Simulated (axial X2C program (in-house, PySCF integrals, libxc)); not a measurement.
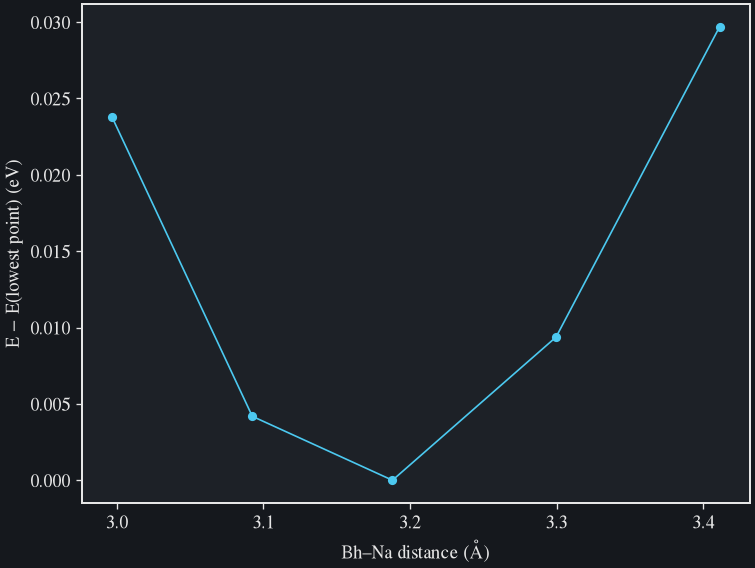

*Energy at 5 bond lengths, for one set of occupations held fixed; the line joins the points.*

A polynomial of degree 3 through 5 points gives rₑ = 3.171 Å, ωₑ = 130.0 cm⁻¹ and Bₑ = 0.07914 cm⁻¹. The minimum lies 0.52 eV below Bh + Na⁺, each computed as one determinant at the same level.

# Run report: BhNa⁺, relativistic diatomic calculation

- system: BhNa⁺, single determinant with Ω = 5/2.
- method: PBE0, two-component X2C with atomic mean-field Coulomb and Gaunt terms, Bh dyall-cv3z, Na dyall-cv3z (cores contracted) (axial X2C program (in-house, PySCF integrals, libxc))

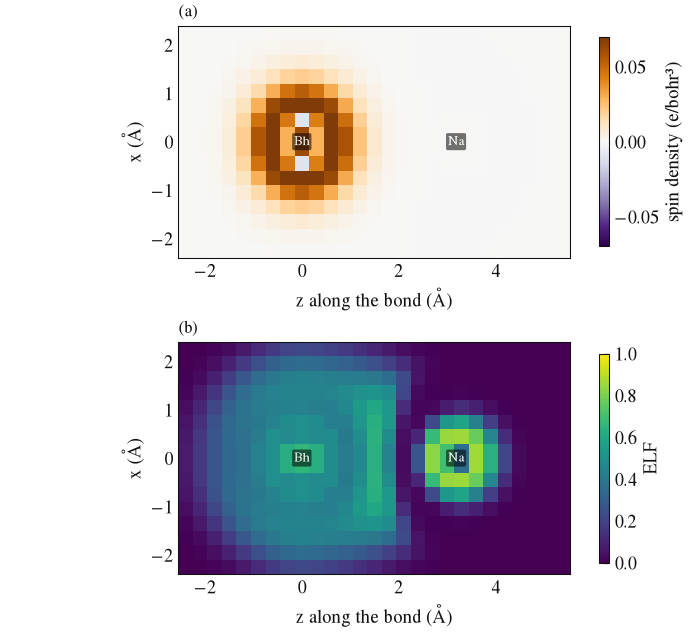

*(a) spin density; (b) electron localisation function, in a plane that holds the axis, at 3.19 Å, on points 0.3 Å apart (one half computed, the other mirrored); the structure near the nuclei is finer than these points.*

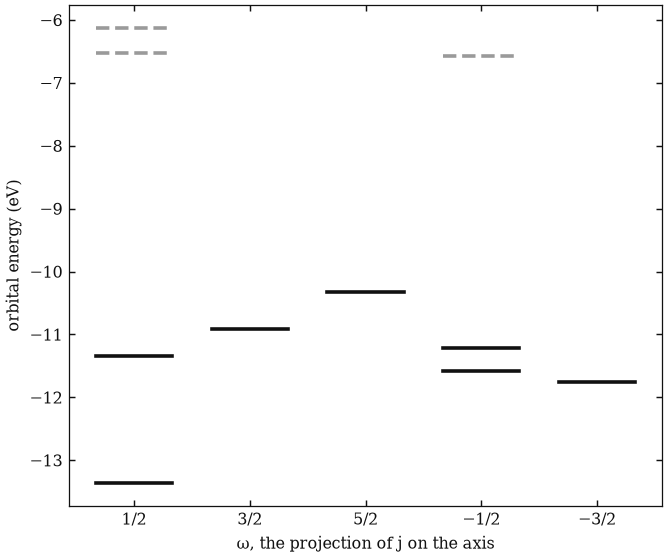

*Orbital energies near the frontier at 3.19 Å, filled (solid) and empty (dashed).*

The highest filled spinor (5/2; 100 % Bh d) lies at −10.33 eV, the lowest empty one (−1/2; 38 % Bh p, 26 % Na s) at −6.57 eV.

Input and output of the run follow.

### The input
```
{"zs": [107, 11], "q": 1, "bas": ["dyall-cv3z", "dyall-cv3z"], "levels": ["PBE0", "HF", "PW91"], "cc": true, "r0": 2.96, "thr": -1.0, "nmax": 90, "npts": 10, "nst": 2, "ntry": 6}
```

The line is the task of a batch: nuclear charges, charge, bases, the levels to run, a first guess of the distance and further settings. This report covers PBE0 with spin-orbit coupling. The log is that of the reference distance 3.188 Å, started from orbitals converged before.

The run was one of a batch that the task file lists, launched with:
```bash
python <driver script> task.json out
```

### Log
```
two-component X2C + atomic mean field  PBE0
basis functions 293  fitting functions 1265  grid points 5087
iter        total energy     max residual
   1     -41873.523477492     2.76e-05
   2     -41873.523477526     3.39e-05
   3     -41873.523477545     1.15e-05
   4     -41873.523477552     6.58e-06
   5     -41873.523477555     3.36e-06
   6     -41873.523477555     3.15e-07
converged
one-electron -56769.01012003  Coulomb 15422.77870995  exact exchange -164.12063652  xc functional -505.77580294  nuclear repulsion 195.37063276  atomic mean-field constant -52.76626078
```

### The points of the curve

| R (Å) | E (hartree) | dipole (D; origin at the first atom, positive when the second is positive) | highest filled (eV) | lowest empty (eV) |
| --- | --- | --- | --- | --- |
| 2.997 | −41873.522604 | 10.43 | −10.52 | −6.64 |
| 3.092 | −41873.523324 | 10.92 | −10.42 | −6.61 |
| 3.188 | −41873.523478 | 11.42 | −10.33 | −6.57 |
| 3.300 | −41873.523133 | 12.03 | −10.21 | −6.54 |
| 3.411 | −41873.522386 | 12.65 | −10.10 | −6.51 |

### Results in brief

| quantity | value |
| --- | --- |
| outcome | converged |
| bond length rₑ | 3.171 Å |
| ωₑ | 130.0 cm⁻¹ |
| energy at the minimum | −41873.52348 hartree |
| depth below the fragments | 0.52 eV |
| hardware | 1 thread of Arm Neoverse V2, 24 GiB of memory available, shared host |
| wall time | 11 s |

### Notes

To bear in mind: 5 of the 10 points asked for were kept.
